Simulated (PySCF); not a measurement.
SiNH$_{3}$ (charge +1): geometry relaxation

The run: geometry relaxation of SiNH$_{3}$, charge +1, multiplicity 4. Method and program: PBE0-D3(BJ)/ma-def2-SVP geometry optimisation, gas phase (PySCF 2.14.0).

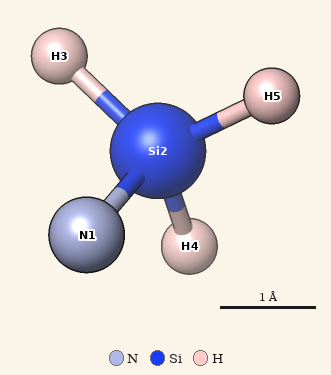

Figure 1. The structure as given in the input (ball-and-stick view, seen at a tilt; atoms are numbered from 1 in the order of the input). Bond lengths as drawn: H–Si 1.50 Å and N–Si 1.66 Å.

Input file:
```
{"job": {"xc": "PBE0", "basis": "ma-def2-SVP", "d3": "d3bj", "grid": 1, "kind": "geom"}, "charge": 1, "multiplicity": 4}
N      1.542241    -0.040336    -0.154536
Si    -0.108005     0.004865    -0.003840
H     -0.442489     1.442682    -0.244961
H     -0.365208    -0.458058     1.394804
H     -0.593614    -0.940174    -1.056334
```

The first line tells a small driver script what to run in PySCF; the rest is the geometry in Å.

Launch command:
```bash
OMP_NUM_THREADS=1 python <driver script> task.json out
```

Output:
```
step   0  E = -345.18684863  max force = 0.102001
step   1  E = -345.20350986  max force = 0.046591
step   2  E = -345.21031465  max force = 0.023411
step   3  E = -345.21271092  max force = 0.007740
step   4  E = -345.21236864  max force = 0.004371
step   5  E = -345.21308454  max force = 0.001913
step   6  E = -345.21317455  max force = 0.002515
step   7  E = -345.21319794  max force = 0.001037
step   8  E = -345.21320509  max force = 0.000707
step   9  E = -345.21320795  max force = 0.000638
step  10  E = -345.21321158  max force = 0.000053
optimisation converged
```

Trajectory as extended XYZ (Å, eV, eV/Å), 11 frames, from step=0 to step=10:
```
5
Properties=species:S:1:pos:R:3:forces:R:3 step=0 energy=-9393.01259
N     1.5422   -0.0403   -0.1545    4.5614  -0.1409  -0.4093
Si   -0.1080    0.0049   -0.0038   -5.2451   0.1459   0.4889
H    -0.4425    1.4427   -0.2450    0.2189   0.1188  -0.0591
H    -0.3652   -0.4581    1.3948    0.2485  -0.0459   0.1102
H    -0.5936   -0.9402   -1.0563    0.2163  -0.0779  -0.1307
5
Properties=species:S:1:pos:R:3:forces:R:3 step=1 energy=-9393.46596
N     1.5021   -0.0429   -0.1480    2.3958  -0.0756  -0.2172
Si   -0.2746    0.0097    0.0124   -1.8217   0.0643   0.1639
H    -0.3798    1.4717   -0.2617   -0.1922  -0.0320   0.0251
H    -0.2861   -0.4696    1.4242   -0.1939   0.0148  -0.0168
H    -0.5284   -0.9595   -1.0917   -0.1880   0.0284   0.0450
5
Properties=species:S:1:pos:R:3:forces:R:3 step=2 energy=-9393.65113
N     1.7237   -0.0496   -0.1597    0.4361  -0.0331  -0.0196
Si   -0.2088    0.0147    0.0116   -1.2039   0.0854   0.0482
H    -0.4285    1.4606   -0.2450    0.2425   0.0482  -0.0273
H    -0.4060   -0.4546    1.4035    0.2787  -0.0412   0.0763
H    -0.6038   -0.9222   -1.0688    0.2466  -0.0593  -0.0776
5
Properties=species:S:1:pos:R:3:forces:R:3 step=3 energy=-9393.71634
N     1.7049   -0.0442   -0.1676    0.2796   0.0143  -0.0554
Si   -0.2793    0.0214    0.0119   -0.3980  -0.0676   0.1435
H    -0.4646    1.4664   -0.2345    0.0627   0.1039  -0.0243
H    -0.2929   -0.4681    1.4132    0.0150  -0.0023  -0.0140
H    -0.5905   -0.9288   -1.0791    0.0406  -0.0482  -0.0499
5
Properties=species:S:1:pos:R:3:forces:R:3 step=4 energy=-9393.70702
N     1.7045   -0.0530   -0.1556    0.1583  -0.0868   0.0765
Si   -0.3304    0.0235    0.0188    0.1502   0.1475  -0.2248
H    -0.2786    1.4905   -0.2358   -0.1974  -0.1232  -0.0172
H    -0.4811   -0.4627    1.3992   -0.0061  -0.0314   0.1907
H    -0.5361   -0.9428   -1.0882   -0.1050   0.0938  -0.0252
5
Properties=species:S:1:pos:R:3:forces:R:3 step=5 energy=-9393.72650
N     1.7267   -0.0677   -0.1417    0.0796  -0.0354   0.0356
Si   -0.3135    0.0218    0.0185   -0.0196   0.0797  -0.0984
H    -0.3507    1.4817   -0.2485   -0.0543  -0.0355   0.0205
H    -0.4247   -0.4627    1.4127    0.0222  -0.0126   0.0187
H    -0.5595   -0.9175   -1.1023   -0.0278   0.0038   0.0237
5
Properties=species:S:1:pos:R:3:forces:R:3 step=6 energy=-9393.72895
N     1.7388   -0.0614   -0.1529    0.0213   0.0005  -0.0162
Si   -0.3131    0.0304    0.0087   -0.0040  -0.0949   0.1293
H    -0.4094    1.4876   -0.2285   -0.0083   0.0341  -0.0287
H    -0.3420   -0.4787    1.4031   -0.0098   0.0385  -0.0369
H    -0.5941   -0.9217   -1.0896    0.0008   0.0218  -0.0475
5
Properties=species:S:1:pos:R:3:forces:R:3 step=7 energy=-9393.72959
N     1.7422   -0.0685   -0.1438    0.0061   0.0140  -0.0002
Si   -0.3152    0.0252    0.0144    0.0112   0.0196  -0.0533
H    -0.4213    1.4830   -0.2291    0.0084  -0.0047   0.0019
H    -0.3584   -0.4743    1.4067   -0.0137  -0.0271   0.0259
H    -0.5667   -0.9093   -1.1089   -0.0120  -0.0018   0.0257
5
Properties=species:S:1:pos:R:3:forces:R:3 step=8 energy=-9393.72978
N     1.7431   -0.0689   -0.1436    0.0048  -0.0086  -0.0046
Si   -0.3131    0.0256    0.0149   -0.0065   0.0364  -0.0203
H    -0.3920    1.4855   -0.2327   -0.0044  -0.0158   0.0207
H    -0.3645   -0.4813    1.4058   -0.0017   0.0035   0.0070
H    -0.5928   -0.9033   -1.1042    0.0078  -0.0155  -0.0028
5
Properties=species:S:1:pos:R:3:forces:R:3 step=9 energy=-9393.72986
N     1.7435   -0.0657   -0.1468    0.0053   0.0003   0.0046
Si   -0.3122    0.0271    0.0122   -0.0161  -0.0292   0.0328
H    -0.4031    1.4866   -0.2218    0.0006   0.0123  -0.0124
H    -0.3719   -0.4834    1.4030    0.0103   0.0066  -0.0178
H    -0.5756   -0.9077   -1.1070   -0.0001   0.0100  -0.0073
5
Properties=species:S:1:pos:R:3:forces:R:3 step=10 energy=-9393.72996
N     1.7437   -0.0668   -0.1456    0.0010   0.0022  -0.0009
Si   -0.3140    0.0265    0.0134    0.0027  -0.0026  -0.0019
H    -0.4057    1.4866   -0.2201    0.0004   0.0008   0.0003
H    -0.3636   -0.4870    1.4023   -0.0027  -0.0015   0.0011
H    -0.5795   -0.9022   -1.1103   -0.0014   0.0011   0.0015
```

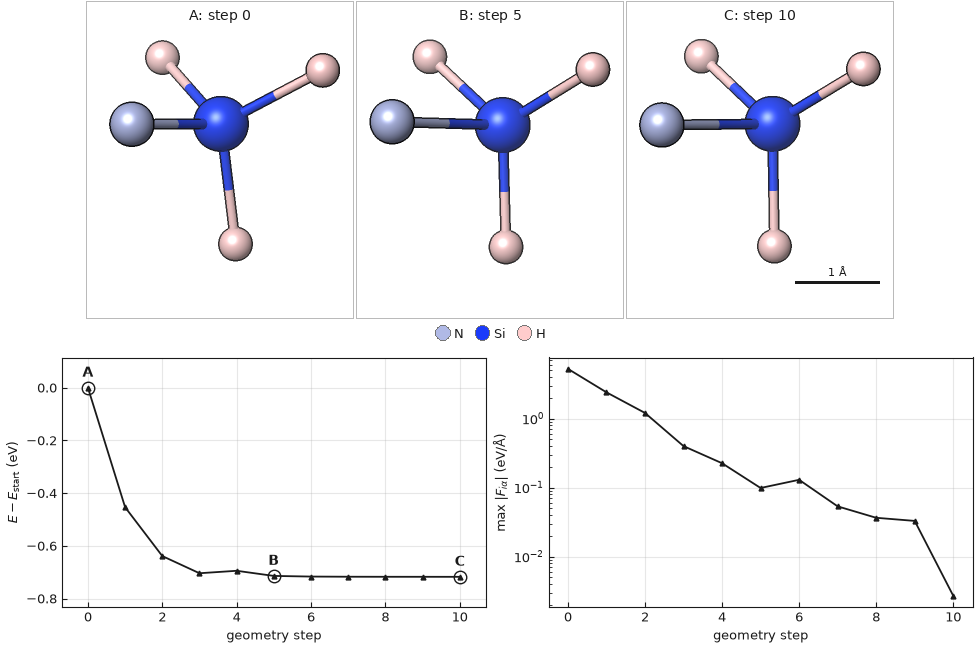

Figure 2. Frames of the relaxation (ball-and-stick view, seen at a tilt) above the curves, on which the letters mark them (steps are counted from 0).

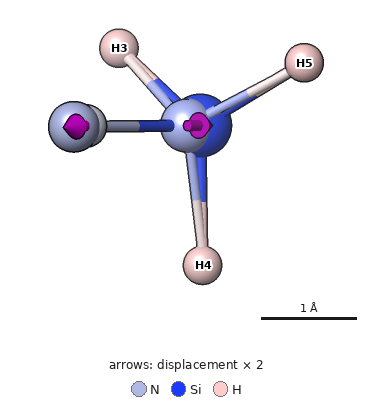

Figure 3. Start (faint) and end (solid) with the displacements as pink arrows, magnified 2 times (ball-and-stick view, seen at a tilt). The two geometries are laid on each other by the best rigid fit. Si2 moves most after the best rigid fit: 0.22 Å. Largest moves by element: Si 0.22 Å, N 0.19 Å, H 0.03 Å. Among the contacts that change: N1–Si2 1.658 → 2.066 Å, Si2–H3 1.496 → 1.482 Å. Among the angles that change: N1–Si2–H3 103.5° → 95.4°, H3–Si2–H4 114.2° → 119.2°, H3–Si2–H5 114.9° → 119.1°. After 10 geometry steps the energy has fallen by 0.717 eV. The largest force component goes from 5.2 to 0.0027 eV/Å. (Atoms are counted from 1 in the order of the input.)

Results in brief:

| quantity | value |
| --- | --- |
| outcome | converged |
| total energy | −345.213212 hartree |
| ⟨S²⟩ | 3.755 |
| point group | C3v |
| hardware | 1 CPU thread, shared host |
| wall time | 10 s |
| peak memory | 0.38 GiB |

Hardware: one thread of Intel Xeon at 2.8 GHz. The machine was shared with other jobs.
